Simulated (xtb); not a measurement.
**triplet BN2H7: GFN0-xTB**

We compute energy and gradient of triplet BN2H7. 

The calculation is run with xtb 6.7.1.

6 further runs of the same task are left out: 6 set aside as unsound or not needed.

### 1 Starting point

BN2H7 has 10 atoms, charge 0, and is taken as a triplet. As SMILES of the parent species, `N[BH2-][NH3+]`. Geometry: relaxed at GFN2-xTB. This is one conformer, not always the lowest. That shape belongs to the parent species and isn't relaxed for this state.

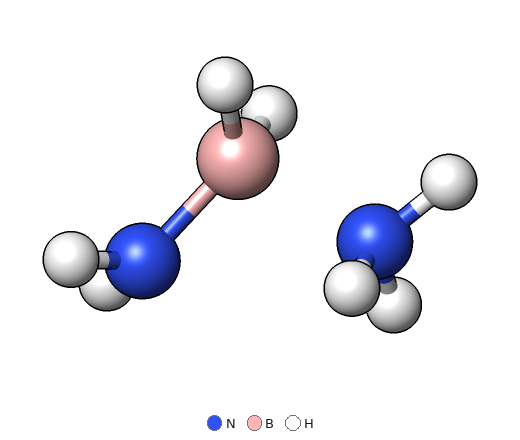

Viewed from a chosen angle; nitrogen blue, boron pink, hydrogen white.

### 2 Energy and gradient at GFN0-xTB

Input file .CHRG:

```
0
```

Input file .UHF:

```
2
```

Input file in.coord:

```
$coord angs
    -1.2126100     0.3177000    -0.5289900  N
     0.2599900     0.4203600    -0.4860700  B
     0.6597600    -0.6367600     0.8564800  N
    -1.6266100    -0.1282600    -1.3305300  H
    -1.7451200     1.1407400    -0.2991400  H
     0.6949400     1.4671800    -0.1197600  H
     0.8421200    -0.0916200    -1.3904600  H
     0.3432300    -1.5636000     0.6041200  H
     1.6537400    -0.6292900     1.0461200  H
     0.1305600    -0.2964600     1.6482100  H
$end
```

Run with:

```
$ xtb in.coord --gfn 0 --grad > run.log
```

What it wrote:

```text
* xtb version 6.7.1
[...]
          :  # basis functions                  26          :
[...]
          :  # electrons                        20          :
[...]
 Zeroth order Hamiltonian       ...        0 min,  0.000 sec ( 11.273%)
[...]
         ::                     SUMMARY                     ::
         :::::::::::::::::::::::::::::::::::::::::::::::::::::
         :: total energy             -10.876701977713 Eh    ::
         :: gradient norm              0.081075392177 Eh/a0 ::
         :: HOMO-LUMO gap              0.761554564637 eV    ::
         ::.................................................::
         :: H0 energy                -10.881724849018 Eh    ::
         :: repulsion energy           0.145126402699 Eh    ::
         :: electrostat energy        -0.118629859365 Eh    ::
         :: -> Gsolv                   0.000000000000 Eh    ::
         ::    -> Gsasa                0.000000000000 Eh    ::
         ::    -> Gshift               0.000000000000 Eh    ::
         :: dispersion energy         -0.001590570427 Eh    ::
         :: short-range corr.         -0.019883101602 Eh    ::
         :: add. restraining           0.000000000000 Eh    ::
         :: total charge              -0.000000000000 e     ::
         :::::::::::::::::::::::::::::::::::::::::::::::::::::
[...]
        11        1.0000           -0.2038145              -5.5461 (HOMO)
        12        0.0000           -0.1758279              -4.7845 (LUMO)
[...]
     #   Z          covCN         q      C6AA      α(0)
     1   7 N        2.559    -0.966    48.988    10.477
     2   5 B        3.439     0.041    35.198     9.648
     3   7 N        3.320    -1.153    59.000    11.501
     4   1 H        0.860     0.357     0.567     1.179
     5   1 H        0.860     0.356     0.569     1.181
     6   1 H        0.931     0.133     1.512     1.923
     7   1 H        0.931     0.133     1.511     1.922
     8   1 H        0.860     0.380     0.517     1.126
     9   1 H        0.860     0.333     0.622     1.236
    10   1 H        0.860     0.386     0.505     1.113
[...]
     #   Z sym  total        # sym  WBO       # sym  WBO       # sym  WBO
 ---------------------------------------------------------------------------
     1   7 N    3.037 --     5 H    0.965     4 H    0.965     2 B    0.883
                             3 N    0.157
     2   5 B    3.258 --     1 N    0.883     6 H    0.865     7 H    0.864
                             3 N    0.547
     3   7 N    3.566 --    10 H    0.947     8 H    0.946     9 H    0.943
                             2 B    0.547     1 N    0.157
     4   1 H    1.016 --     1 N    0.965
     5   1 H    1.014 --     1 N    0.965
     6   1 H    0.910 --     2 B    0.865
     7   1 H    0.910 --     2 B    0.864
     8   1 H    1.287 --     3 N    0.946     9 H    0.142    10 H    0.140
     9   1 H    1.285 --     3 N    0.943     8 H    0.142    10 H    0.140
    10   1 H    1.286 --     3 N    0.947     9 H    0.140     8 H    0.140
[...]
          | TOTAL ENERGY              -10.876701977713 Eh   |
          | GRADIENT NORM               0.081075392177 Eh/α |
          | HOMO-LUMO GAP               0.761554564637 eV   |
           -------------------------------------------------
[...]
```

Standard error:

```text
normal termination of xtb
```

It took 0.048 s on 1 thread of Intel Xeon Platinum 8559C (Emerald Rapids), shared host.

### 3 Results

At GFN0-xTB:

| quantity | value |
| --- | --- |
| total energy | -10.87670 Eh |
| dipole moment | 6.30 D |
| HOMO energy (partly filled) | -5.55 eV |
| LUMO energy | -4.78 eV |
| dispersion energy | -4.18 kJ/mol |
| largest force on an atom | 2.705 eV/Å |
| mean polarisability (D4 model) | 41.3 bohr³ |
